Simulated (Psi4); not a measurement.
# H2NNa (SMILES [NH2][Na]): B3LYP/def2-TZVP (Cholesky decomposition, cholesky tolerance 1e-05, sweep point 7)

What is the vertical electron affinity of H2NNa at B3LYP/def2-TZVP (Cholesky decomposition, cholesky tolerance 1e-05, sweep point 7)? 

Program for the calculation: Psi4 1.11.

### 1 Starting point

The species is H2NNa (4 atoms), typed as a singlet with charge 0. SMILES: `[NH2][Na]`. Geometry: relaxed at PBE0-D4/def2-TZVP.

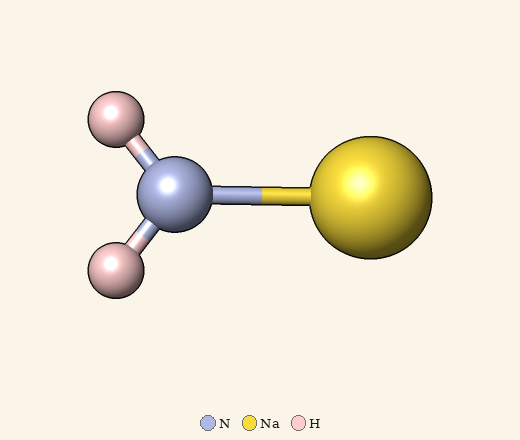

Viewed from a chosen angle; nitrogen light blue, sodium yellow, hydrogen pink.

### 2 The energy at B3LYP/def2-TZVP (Cholesky decomposition, cholesky tolerance 1e-05, sweep point 7)

Contents of job.dat:

```
memory 1600 mb

molecule m {
  N     -0.35640235     0.09883268    -0.12509987
  Na     3.09121399    -0.37756728     1.68733646
  H     -1.93602441    -0.96224854     0.10676953
  H     -0.69390743     1.12703266    -1.70755653
  units bohr
  symmetry c1
}

set {
  basis def2-TZVP
  reference rks
  puream true
  scf_type cd
  dft_radial_points 99
  dft_spherical_points 590
  cholesky_tolerance 1e-05
}

energy('b3lyp')
```

Run with:

```console
$ psi4 job.dat job.out -n 1
```

job.out:

```text
Psi4 1.11 release

   => Loading Basis Set <=

    Name: DEF2-TZVP
    Role: ORBITAL
    Keyword: BASIS

         ---------------------------------------------------------
                                   SCF
                              RKS Reference
                        1 Threads,   1525 MiB Core
         ---------------------------------------------------------

  ==> Geometry <==

    Molecular point group: c1
    Full point group: C1

    Geometry (in Bohr), charge = 0, multiplicity = 1:

       Center              X                  Y                   Z               Mass
    ------------   -----------------  -----------------  -----------------  -----------------
         N           -1.982331765860     0.281617226390    -1.033270807299    14.003074004430
         NA           1.465284574140    -0.194782733610     0.779165522701    22.989769282000
         H           -3.561953825860    -0.779463993610    -0.801401407299     1.007825032230
         H           -2.319836845860     1.309817206390    -2.615727467299     1.007825032230

  Running in c1 symmetry.

  Rotational constants: A =     12.77301  B =      0.37924  C =      0.36866 [cm^-1]
  Rotational constants: A = 382925.10028  B =  11369.41281  C =  11052.01532 [MHz]
  Nuclear repulsion =   31.404441875116397

  Charge       = 0
  Multiplicity = 1
  Electrons    = 20
  Nalpha       = 10
  Nbeta        = 10

  ==> Algorithm <==

  SCF Algorithm Type is CD.
  DIIS enabled.
  MOM disabled.
  Fractional occupation disabled.
  Guess Type is SAD.
  Energy threshold   = 1.00e-06
  Density threshold  = 1.00e-06
  Integral threshold = 1.00e-12

  ==> Primary Basis <==

  Basis Set: DEF2-TZVP
    Blend: DEF2-TZVP
    Number of shells: 31
    Number of basis functions: 75
    Number of Cartesian functions: 83
    Spherical Harmonics?: true
    Max angular momentum: 3

  ==> DFT Potential <==

   => LibXC <=

    Version 7.1.2

[... 44 lines left out ...]
    Weights Tolerance      =       1.00E-15
[... 36 lines left out ...]
                        Total Energy        Delta E     RMS |[F,P]|
[... 1 line left out ...]
   @RKS iter SAD:  -217.74454007867286   -2.17745e+02   0.00000e+00
   @RKS iter   1:  -217.78219902516179   -3.76589e-02   1.41109e-02 DIIS/ADIIS
   @RKS iter   2:  -213.92206823141524    3.86013e+00   2.37767e-02 DIIS/ADIIS
   @RKS iter   3:  -218.21007674368377   -4.28801e+00   3.97191e-03 DIIS/ADIIS
   @RKS iter   4:  -218.26797182992780   -5.78951e-02   7.61823e-04 DIIS/ADIIS
   @RKS iter   5:  -218.26991661695271   -1.94479e-03   2.38721e-04 DIIS/ADIIS
   @RKS iter   6:  -218.27001377140812   -9.71545e-05   6.79618e-05 DIIS
   @RKS iter   7:  -218.27002485458524   -1.10832e-05   1.82535e-05 DIIS
   @RKS iter   8:  -218.27002582884640   -9.74261e-07   8.77072e-06 DIIS
   @RKS iter   9:  -218.27002607173355   -2.42887e-07   2.54868e-06 DIIS
   @RKS iter  10:  -218.27002609704812   -2.53146e-08   3.38075e-07 DIIS
  Energy and wave function converged.
[... 1 line left out ...]
  ==> Post-Iterations <==

   Electrons on quadrature grid:
      Ntotal   =   20.0000001331 ; deviation = 1.331e-07

    Orbital Energies [Eh]
    ---------------------

    Doubly Occupied:

       1A    -38.466084     2A    -14.176389     3A     -2.206667
       4A     -1.140099     5A     -1.138991     6A     -1.135810
       7A     -0.701891     8A     -0.354736     9A     -0.233178
      10A     -0.139476

    Virtual:

      11A     -0.057557    12A      0.009523    13A      0.012934
      14A      0.026155    15A      0.047595    16A      0.142488
      17A      0.145039    18A      0.153279    19A      0.182477
[... 18 lines of this table left out ...]
      74A      5.822429    75A     31.660452

    Final Occupation by Irrep:
              A
    DOCC [    10 ]
    NA   [    10 ]
    NB   [    10 ]

  @RKS Final Energy:  -218.27002609704812

   => Energetics <=

    Nuclear Repulsion Energy =             31.4044418751163974
    One-Electron Energy =                -367.1420591464294034
    Two-Electron Energy =                 135.3662481268319482
    DFT Exchange-Correlation Energy =     -17.8986569525670483
    Empirical Dispersion Energy =           0.0000000000000000
    VV10 Nonlocal Energy =                  0.0000000000000000
    Total Energy =                       -218.2700260970481168

Computation Completed

Properties will be evaluated at   0.000000,   0.000000,   0.000000 [a0]

Properties computed using the SCF density matrix

 Multipole Moments:

 ------------------------------------------------------------------------------------
     Multipole            Electronic (a.u.)      Nuclear  (a.u.)        Total (a.u.)
 ------------------------------------------------------------------------------------

 L = 1.  Multiply by 2.5417464519 to convert [e a0] to [Debye]
 Dipole X            :          5.7137307           -3.6399827            2.0737480
 Dipole Y            :         -0.6555642            0.3590637           -0.2965004
 Dipole Z            :          3.1580491           -2.0792038            1.0788454
 Magnitude           :                                                    2.3563214

 ------------------------------------------------------------------------------------

	total time  =          8 seconds =       0.13 minutes

    Psi4 run time: 0:00:08.34
```

Wall time 9.9 s (1 thread of AMD EPYC 7R43 (Zen 3), shared host); peak memory 0.65 GiB.

### 3 The doublet anion

Contents of job.inp:

```
memory 1.6 GB

molecule {
  -1 2
  N     -0.35640235     0.09883268    -0.12509987
  Na     3.09121399    -0.37756728     1.68733646
  H     -1.93602441    -0.96224854     0.10676953
  H     -0.69390743     1.12703266    -1.70755653
  units bohr
  symmetry c1
}

set basis def2-TZVP
set reference uks
set puream true
set scf_type cd
set dft_radial_points 99
set dft_spherical_points 590
set cholesky_tolerance 1e-05
set maxiter 150

energy_value = energy('b3lyp')
```

Run with:

```console
$ psi4 -n 1 job.inp job.out
```

job.out:

```text
Psi4 1.11 release

   => Loading Basis Set <=

    Name: DEF2-TZVP
    Role: ORBITAL
    Keyword: BASIS

         ---------------------------------------------------------
                                   SCF
                              UKS Reference
                        1 Threads,   1525 MiB Core
         ---------------------------------------------------------

  ==> Geometry <==

    Molecular point group: c1
    Full point group: C1

    Geometry (in Bohr), charge = -1, multiplicity = 2:

       Center              X                  Y                   Z               Mass
    ------------   -----------------  -----------------  -----------------  -----------------
         N           -1.982331765860     0.281617226390    -1.033270807299    14.003074004430
         NA           1.465284574140    -0.194782733610     0.779165522701    22.989769282000
         H           -3.561953825860    -0.779463993610    -0.801401407299     1.007825032230
         H           -2.319836845860     1.309817206390    -2.615727467299     1.007825032230

  Running in c1 symmetry.

  Rotational constants: A =     12.77301  B =      0.37924  C =      0.36866 [cm^-1]
  Rotational constants: A = 382925.10028  B =  11369.41281  C =  11052.01532 [MHz]
  Nuclear repulsion =   31.404441875116397

  Charge       = -1
  Multiplicity = 2
  Electrons    = 21
  Nalpha       = 11
  Nbeta        = 10

  ==> Algorithm <==

  SCF Algorithm Type is CD.
  DIIS enabled.
  MOM disabled.
  Fractional occupation disabled.
  Guess Type is SAD.
  Energy threshold   = 1.00e-06
  Density threshold  = 1.00e-06
  Integral threshold = 1.00e-12

  ==> Primary Basis <==

  Basis Set: DEF2-TZVP
    Blend: DEF2-TZVP
    Number of shells: 31
    Number of basis functions: 75
    Number of Cartesian functions: 83
    Spherical Harmonics?: true
    Max angular momentum: 3

  ==> DFT Potential <==

   => LibXC <=

    Version 7.1.2

[... 44 lines left out ...]
    Weights Tolerance      =       1.00E-15
[... 38 lines left out ...]
   @UKS iter SAD:  -217.74454007867286   -2.17745e+02   0.00000e+00
[... 1 line left out ...]
   @UKS iter   2:  -213.26461948608357    4.42949e+00   2.45262e-02 ADIIS/DIIS
[... 1 line left out ...]
   @UKS iter   4:  -218.27734701393294   -1.18946e-01   1.03577e-03 ADIIS/DIIS
[... 1 line left out ...]
   @UKS iter   6:  -218.28307556687579   -4.75443e-04   7.07984e-05 DIIS
[... 1 line left out ...]
   @UKS iter   8:  -218.28315260903642   -1.00610e-05   1.70482e-05 DIIS
[... 1 line left out ...]
   @UKS iter  10:  -218.28315408394471   -1.47997e-07   5.79411e-07 DIIS
[... 9 lines left out ...]
   @Spin Contamination Metric:   3.592356037E-04
[... 1 line left out ...]
   @S^2 Observed:                7.503592356E-01
[... 1 line left out ...]
   @S   Observed:                5.000000000E-01
[... 20 lines left out ...]
    Beta Occupied:

       1A    -38.271197     2A    -14.040645     3A     -2.012434
       4A     -0.946552     5A     -0.945542     6A     -0.941909
       7A     -0.570265     8A     -0.223979     9A     -0.093108
      10A     -0.005916

    Beta Virtual:

      11A      0.089452    12A      0.135356    13A      0.139087
      14A      0.144329    15A      0.183891    16A      0.262156
      17A      0.272780    18A      0.308316    19A      0.313462
[... 18 lines of this table left out ...]
      74A      6.013051    75A     31.796207

    Final Occupation by Irrep:
              A
    DOCC [    10 ]
    SOCC [     1 ]
    NA   [    11 ]
    NB   [    10 ]

  @UKS Final Energy:  -218.28315408394471

   => Energetics <=

    Nuclear Repulsion Energy =             31.4044418751163974
    One-Electron Energy =                -370.4163520688261997
    Two-Electron Energy =                 138.7183494872622305
    DFT Exchange-Correlation Energy =     -17.9895933774971368
    Empirical Dispersion Energy =           0.0000000000000000
    VV10 Nonlocal Energy =                  0.0000000000000000
    Total Energy =                       -218.2831540839447086

  UHF NO Occupations:
  HONO-2 :    9  A 1.9999549
  HONO-1 :   10  A 1.9998669
  HONO-0 :   11  A 1.0000000
  LUNO+0 :   12  A 0.0001331
  LUNO+1 :   13  A 0.0000451
  LUNO+2 :   14  A 0.0000006
  LUNO+3 :   15  A 0.0000006

Computation Completed

Properties will be evaluated at   0.000000,   0.000000,   0.000000 [a0]

Properties computed using the SCF density matrix

 Multipole Moments:

 ------------------------------------------------------------------------------------
     Multipole            Electronic (a.u.)      Nuclear  (a.u.)        Total (a.u.)
 ------------------------------------------------------------------------------------

 L = 1.  Multiply by 2.5417464519 to convert [e a0] to [Debye]
 Dipole X            :          2.2656976           -3.6399827           -1.3742851
 Dipole Y            :         -0.2396081            0.3590637            0.1194556
 Dipole Z            :          1.2755892           -2.0792038           -0.8036146
 Magnitude           :                                                    1.5964729

 ------------------------------------------------------------------------------------

	total time  =         13 seconds =       0.22 minutes

    Psi4 run time: 0:00:13.70
```

Wall time 15 s (1 thread of AMD EPYC 7R43 (Zen 3), shared host); peak memory 0.65 GiB.

### 4 Summary of results

At B3LYP/def2-TZVP (Cholesky decomposition, cholesky tolerance 1e-05, sweep point 7):

| quantity | value |
| --- | --- |
| singlet H2NNa: total energy | -218.27003 Eh |
| singlet H2NNa: dipole moment | 5.99 D |
| singlet H2NNa: HOMO energy | -3.80 eV |
| singlet H2NNa: LUMO energy | -1.57 eV |
| singlet H2NNa: HOMO–LUMO gap | 2.23 eV |
| doublet anion: total energy | -218.28315 Eh |
| doublet anion: HOMO energy (highest over α and β) | 1.07 eV |
| doublet anion: LUMO energy (lowest over α and β) | 2.43 eV |
| doublet anion: ⟨S²⟩ | 0.750 |
| vertical electron affinity (to the doublet anion) | 0.357 eV |

In words: At fixed nuclei the extra electron is bound by 0.36 eV (8.2 kcal/mol). The basis has no diffuse functions, so the error can pass this value. The HOMO of this anion lies above zero, so its frontier levels hang on the basis. The HOMO (doublet anion) lies at positive energy, 1.07 eV: either the electron is unbound or self-interaction and a compact basis push the level up; values depend on the basis.
